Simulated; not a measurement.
# CF (SMILES [C]F) at UCAM-B3LYP/cc-pVTZ

Aim: the electronic atomisation energy of CF at UCAM-B3LYP/cc-pVTZ, from 3 runs. 

The results are computed with an electronic-structure code.

## 1. Starting point

The species is CF (2 atoms), meant as a doublet with charge 0. As SMILES, `[C]F`. Geometry: relaxed at PBE0-D4/def2-TZVP.

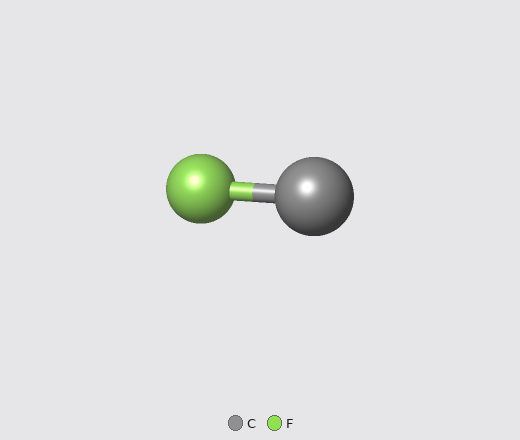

The structure, seen from a chosen angle (carbon grey, fluorine green).

## 2. The energy at UCAM-B3LYP/cc-pVTZ

Input file in.yaml:

```yaml
crystal:
  periodic: [false, false, false]
  atoms:
    - {symbol: C, position_ang: [-0.000000, 0.000000, 0.003080]}
    - {symbol: F, position_ang: [0.000000, -0.000000, 1.271320]}
basis:
  gaussian:
    orbitals: cc-pVTZ
hamiltonian:
  xc: {name: CAM-B3LYP}
accuracy: high
output: {orbitals: {seedname: orbitals}}
magnetization:
  spin_polarized: true
  initial_magnetization: 1
```

Launch:

```bash
$ dft run in.yaml --threads 1 --pin off --max-ram 3480MiB --events-out events.jsonl --progress --plain --runs-dir runs
```

What it wrote:

```text
Warning: RAYON_NUM_THREADS=1 ignored (pool sized by the plan → 1); use --threads N
Functional definition: CAM-B3LYP
  name "CAM-B3LYP"
  parameter alpha = 0.19
  parameter beta = 0.46
  parameter omega = 0.33/bohr
  parameter ac = 0.81
  exchange = (1 - alpha - beta)*b88_x + beta*b88_x_sr(omega) + alpha*exact_x + beta*exact_x_lr(omega)
  correlation = (1 - ac)*vwn5_c + ac*lyp_c
854 factors; integrals over basis functions are off by at most 2.9e-9 eV
175 factors; integrals over basis functions are off by at most 1.9e-9 eV
mean field evaluation 1: about -3749.1376 eV, gradient 1.1e1 eV
mean field evaluation 2: about -3749.2451 eV, gradient 1.1e1 eV
mean field evaluation 4: about -3749.5073 eV, gradient 4.3e-1 eV
mean field evaluation 8: about -3749.5115 eV, gradient 4.7e-2 eV
mean field evaluation 16: about -3749.5115 eV, gradient 9.9e-6 eV
mean field -3749.51154818 eV, -137.7920078855 hartree, gradient 4.7e-8 eV, S^2 0.753635; 0 other end points of the search recorded, 0 dependent functions left out
reference -3749.51155934 eV, -137.7920082956 hartree; 8, 7 occupied and 52, 53 virtual orbitals, 854 factors
Total energy: -3749.51155934 eV, -137.7920082956 hartree
```

It took 2.2 s on 1 thread of Arm Neoverse V1, shared host; peak memory 0.13 GiB.

## 3. The C atom at the same level

Input file molecule.yaml:

```yaml
crystal:
  periodic: [false, false, false]
  atoms:
    - {symbol: C, position_ang: [0.000000, 0.000000, 0.000000]}
basis:
  gaussian: {orbitals: cc-pVTZ}
magnetization: {spin_polarized: true, initial_magnetization: 2}
hamiltonian: {xc: {name: CAM-B3LYP}}
accuracy: high
```

Run the same way, it converges to -37.83611 Eh (log not shown).

## 4. The F atom, same level

Input file run.yaml:

```yaml
crystal:
  periodic: [false, false, false]
  atoms:
    - symbol: F
      position_ang: [0.000000, 0.000000, 0.000000]
basis:
  gaussian:
    orbitals: cc-pVTZ
hamiltonian:
  xc: {name: CAM-B3LYP}
accuracy: high
magnetization:
  spin_polarized: true
  initial_magnetization: 1
```

Run the same way, it converges to -99.73939 Eh (log not shown).

## 5. Summary of results

Level: UCAM-B3LYP/cc-pVTZ.

| quantity | value |
| --- | --- |
| molecule: total energy | -137.79201 Eh |
| molecule: HOMO energy (highest over α and β) | -7.69 eV |
| molecule: LUMO energy (lowest over α and β) | -1.33 eV |
| molecule: ⟨S²⟩ | 0.754 |
| C atom: total energy | -37.83611 Eh |
| C atom: ⟨S²⟩ | 2.003 |
| F atom: total energy | -99.73939 Eh |
| F atom: ⟨S²⟩ | 0.751 |
| electronic atomisation energy | 5.891 eV |

In words: Taking the molecule apart into free atoms costs 5.89 eV (568 kJ/mol), before zero-point energy and without spin-orbit coupling.
